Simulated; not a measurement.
**VMo₃Se₈: density, localisation and related maps**

Input file:

```
crystal:
  lattice:
    - [3.3250714939, 0.0, 0.0]
    - [-1.6625357469, 2.8795963831, 0.0]
    - [0.0, 0.0, 29.8224189577]
  atoms:
    - { symbol: V, position: [0.3333333333, 0.6666666667, 0.0], spin: 1.0 }
    - { symbol: Mo, position: [0.6666666667, 0.3333333333, 0.2469929009] }
    - { symbol: Mo, position: [0.6666666667, 0.3333333333, 0.7530070991] }
    - { symbol: Mo, position: [0.3333333333, 0.6666666667, 0.5] }
    - { symbol: Se, position: [0.3333333333, 0.6666666667, 0.302905764] }
    - { symbol: Se, position: [0.3333333333, 0.6666666667, 0.80891754] }
    - { symbol: Se, position: [0.6666666667, 0.3333333333, 0.0537186313] }
    - { symbol: Se, position: [0.6666666667, 0.3333333333, 0.5559118465] }
    - { symbol: Se, position: [0.3333333333, 0.6666666667, 0.19108246] }
    - { symbol: Se, position: [0.3333333333, 0.6666666667, 0.697094236] }
    - { symbol: Se, position: [0.6666666667, 0.3333333333, 0.9462813687] }
    - { symbol: Se, position: [0.6666666667, 0.3333333333, 0.4440881535] }
basis:
  ecutwfc: 420
kpoints:
  mp_grid: { grid: [12, 12, 2] }
  band_path:
    path:
      - [[0.0, 0.0, 0.0], [0.5, 0.0, 0.0], [0.33333333, 0.33333333, 0.0], [0.0, 0.0, 0.0], [0.0, 0.0, 0.5], [0.5, 0.0, 0.5], [0.33333333, 0.33333333, 0.5], [0.0, 0.0, 0.5]]
      - [[0.5, 0.0, 0.5], [0.5, 0.0, 0.0]]
      - [[0.33333333, 0.33333333, 0.5], [0.33333333, 0.33333333, 0.0]]
    npoints: 10
hamiltonian:
  xc: pbe
scf:
  occupations: { method: gaussian, width: 0.1 }
  n_extra_bands: 30
output:
  forces: true
  stress: true
  eigenvalues: true
  populations: true
  dos: { projected: true, de: 0.02, nscf_kmesh: { grid: [15, 15, 3] } }
  bader: false
  write_density: true
  write_potential: true
  elf: true
  volumetric_format: npy
magnetization:
  spin_polarized: true
checkpoint:
  read: start.run
  write: ck
  compress: false
  write_wavefunctions: false
  write_every: 100000
```

Launched as:

```sh
dft run input.yaml --threads 4 --pin off --max-ram 8192MiB --backend cpu --events-out ev --progress --plain --runs-dir out
```

Below, planes, directions and counts refer to the conventional cell (a = 3.33 Å, b = 3.33 Å, c = 29.82 Å, α = 90.00°, β = 90.00°, γ = 120.00°).

Space group P-6m2; a structure generated by program, which may or may not match a known phase; spin-polarised.

Level of theory: DFT PBE, scalar-relativistic, plane waves, PAW.

The density is the valence pseudo-density of a PAW calculation; it isn't the true density close to the nuclei.

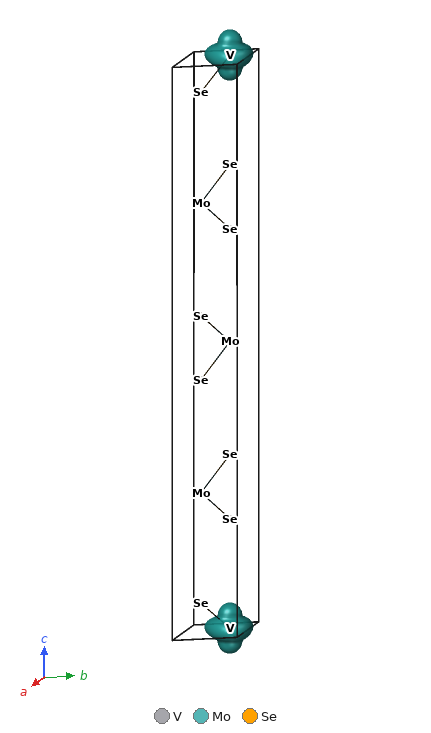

Figure 1. Isosurface of the magnetisation density (up minus down) at +0.04 e/Å³ (teal), seen slightly off an axis. Sticks mark near contacts.

Question: Which atoms carry the moments, and with what signs?

Answer: The largest spin moments sit on V: +0.9 μB in one cell of 12 atoms, with smaller moments on other sites: Se (up to −0.05 μB): parallel main moments, as they must be, since the calculation's own cell holds one magnetic site. The cell of the calculation (12 atoms) carries 1.0 μB of net spin moment.

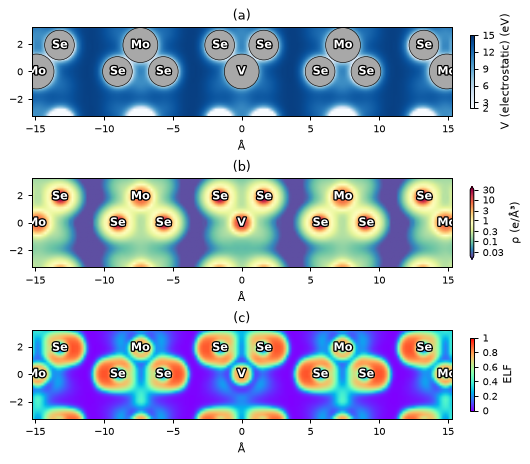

Figure 2. (a) electrostatic potential (local pseudopotential plus Hartree) felt by an electron; (b) valence charge density (pseudo); (c) ELF on the (110) plane of the conventional cell. Grey discs cover the atomic cores in the potential map.

Question: Describe what can be read from this map.

Answer:
- The plane passes through V, Mo and Se nuclei.
- V–Se (2.50 Å): ρ at the midpoint is about 0.47 e/Å³; the ELF is about 0.60 at the midpoint.
- Mo–Se (2.54 Å): the density is about 0.52 e/Å³ at the midpoint; the ELF is about 0.50 at the midpoint.
- Between the atoms the lowest density in this plane is 0.004 e/Å³.
- The features right at V and Mo lie inside the PAW spheres, where the map follows smoothed inner orbitals and isn't to be read closely.
- Outside the cores the potential energy rises away from the atoms and is highest about 2.4 Å from the nearest atoms; its zero is arbitrary.

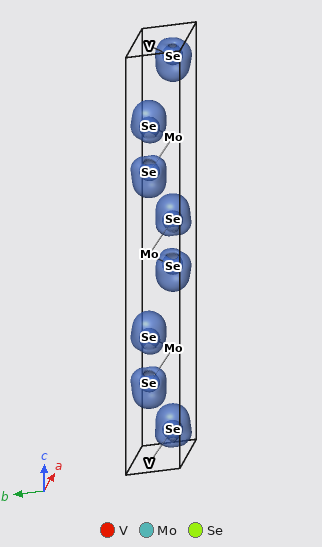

Figure 3. Isosurface of the ELF at 0.7 (blue), seen at an oblique angle. Only the valence region is drawn (cores and ρ < 0.01 e/Å³ removed). Sticks mark near contacts.

Question: Where are the electrons localised?

Answer: The surface consists of eight regions wrapped around Se (the valence shell of each), counted in one cell of 12 atoms. Any copies at cell faces, edges or corners count once.

The run behind this (12 atoms in its input, 3 SCF iterations) took 6.8 min (wall time) on 4 threads of Intel Xeon at 2.5 GHz (Skylake/Cascade Lake), with a peak memory of 3.2 GiB. The host was shared, so the time is rough. The program was a development build.
